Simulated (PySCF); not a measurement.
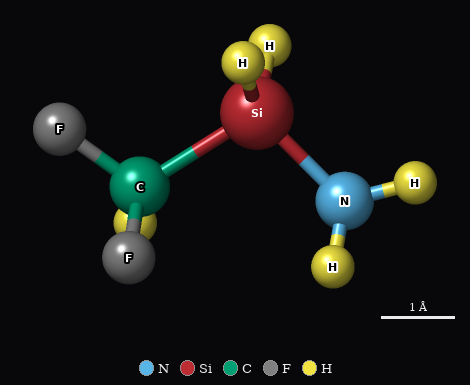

Fig. 1: The structure as given in the input (ball-and-stick view, seen on its broad side). Bond lengths as drawn: C–F 1.36 to 1.37 Å, C–H 1.10 Å, C–Si 1.93 Å, H–N 1.01 Å, H–Si 1.46 to 1.47 Å and N–Si 1.71 Å.

**NMR shielding calculation of CH₅F₂NSi**

- system: CH₅F₂NSi, SMILES N[SiH2]C(F)F
- method: GIAO mPW1PW91/pcSseg-2 NMR shielding, non-relativistic, gas phase (PySCF 2.14.0)

Some settings of this run were made unusual or wrong on purpose. The geometry comes from this level: GFN2-xTB.

## The input
```
{"job": {"kind": "nmr", "xc": "mPW1PW91", "basis": "pcSseg-2", "pop": true, "scf": {"aux": "def2-universal-jfit", "max_cycle": 87}}, "charge": 0, "multiplicity": 1}
N     -1.477877    -0.534305     0.362782
Si    -0.381534     0.723305    -0.033581
C      1.311297    -0.208874    -0.042359
F      1.306899    -1.213521    -0.970003
F      2.327162     0.624536    -0.403547
H     -2.456688    -0.328754     0.478383
H     -1.361387    -1.446902    -0.051478
H     -0.499728     1.375688    -1.340156
H     -0.362404     1.681962     1.066005
H      1.603142    -0.668480     0.911427
```

The first line tells a small driver script what to run in PySCF; the rest is the geometry in Å.

Hardware: 1 CPU thread, shared host.

Launched with:
```bash
OMP_NUM_THREADS=1 python <driver script> task.json out
```

## Log
```
final grid: 84200 points
cycle   1  E = -584.6248699956  dE =  4.157e-01  |g| = 7.733e-01  |ddm| = 2.151e+00
cycle   2  E = -584.5165519269  dE =  1.083e-01  |g| = 1.126e+00  |ddm| = 8.428e-01
cycle   3  E = -584.7211860983  dE = -2.046e-01  |g| = 5.726e-02  |ddm| = 5.306e-01
cycle   4  E = -584.7216279833  dE = -4.419e-04  |g| = 1.993e-02  |ddm| = 3.830e-02
cycle   5  E = -584.7216766064  dE = -4.862e-05  |g| = 1.074e-02  |ddm| = 1.501e-02
cycle   6  E = -584.7216973375  dE = -2.073e-05  |g| = 9.376e-04  |ddm| = 5.762e-03
cycle   7  E = -584.7216974679  dE = -1.304e-07  |g| = 4.314e-04  |ddm| = 8.849e-04
cycle   8  E = -584.7216975015  dE = -3.363e-08  |g| = 1.405e-04  |ddm| = 3.075e-04
cycle   9  E = -584.7216975043  dE = -2.763e-09  |g| = 4.571e-05  |ddm| = 8.047e-05
cycle  10  E = -584.7216975047  dE = -3.797e-10  |g| = 7.078e-06  |ddm| = 3.257e-05
converged SCF energy = -584.7216975047

GIAO shielding tensors (ppm)
atom      isotropic    diamagn.    paramagn.     s11        s22        s33       span
  0 N      262.443     316.876     -54.433    236.015    258.631    292.683     56.668
  1 Si     373.024     876.184    -503.160    330.187    371.742    417.142     86.955
  2 C       55.243     239.497    -184.254     35.028     58.967     71.735     36.706
  3 F      331.680     468.634    -136.954    200.546    329.925    464.569    264.024
  4 F      328.043     465.460    -137.417    193.365    321.777    468.987    275.622
  5 H       31.574      30.428       1.146     24.300     26.904     43.519     19.219
  6 H       31.183      31.765      -0.581     23.601     28.399     41.550     17.948
  7 H       26.843      29.229      -2.386     23.834     25.022     31.672      7.839
  8 H       27.016      29.321      -2.305     23.941     25.486     31.622      7.681
  9 H       25.335      28.847      -3.512     23.306     25.469     27.230      3.923
```

## Outcome

| quantity | value |
| --- | --- |
| outcome | converged |
| total energy | −584.721698 hartree |
| HOMO | −7.90 eV |
| LUMO | −0.16 eV |
| dipole moment | 2.73 D |
| isotropic shielding, N | 262.4 ppm |
| isotropic shielding, Si | 373.0 ppm |
| isotropic shielding, C | 55.2 ppm |
| isotropic shielding, F | 328.0 to 331.7 ppm |
| isotropic shielding, H | 25.3 to 31.6 ppm |
| wall time | 16 s |
| peak memory | 0.8 GiB |

## Diagnosis

Some settings of this run were drawn to be unusual or wrong. It converged; results that depend on the unusual settings are not reference values.

Hardware: one thread of AMD EPYC 9R14. The machine was shared with other jobs.
